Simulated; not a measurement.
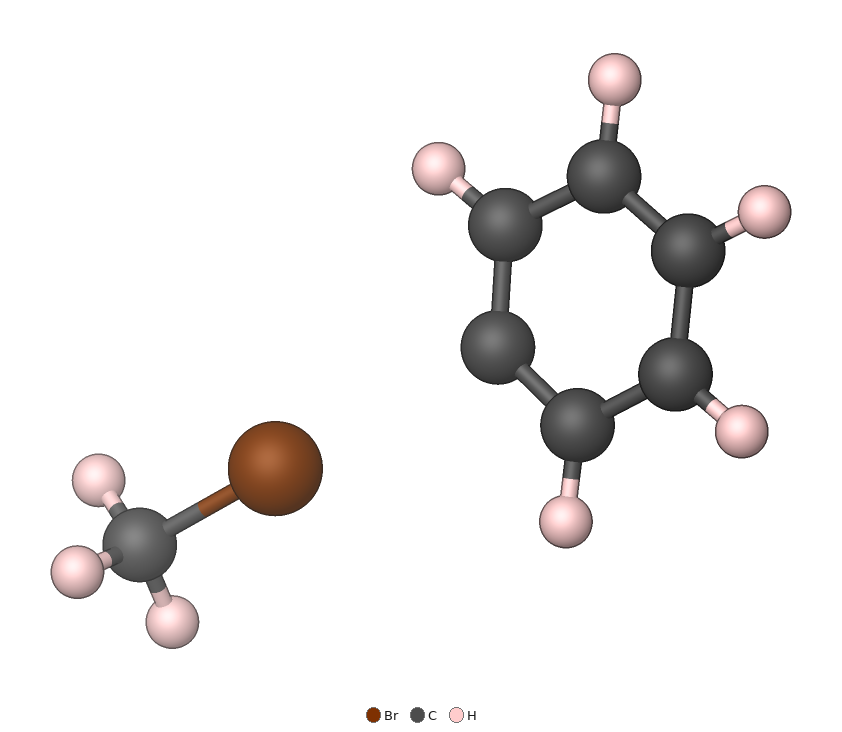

State: neutral, doublet. The computed structure is the end point of a PBE0-D4/def2-TZVP optimisation. Method: UKS PBE0-D4/def2-TZVP.

Give the ⟨S²⟩ of the determinant at this level.

0.760.

Give the dipole moment at this level.

0.86 D.

Give the dispersion correction at this level.

−31.5 kJ/mol.

The PBE0-D4/def2-TZVP run behind this (16 atoms in its input) took 18 s on one NVIDIA H100 GPU, with 4 threads (processor not recorded). The GPU was shared, so the time is rough. The program was a development build.
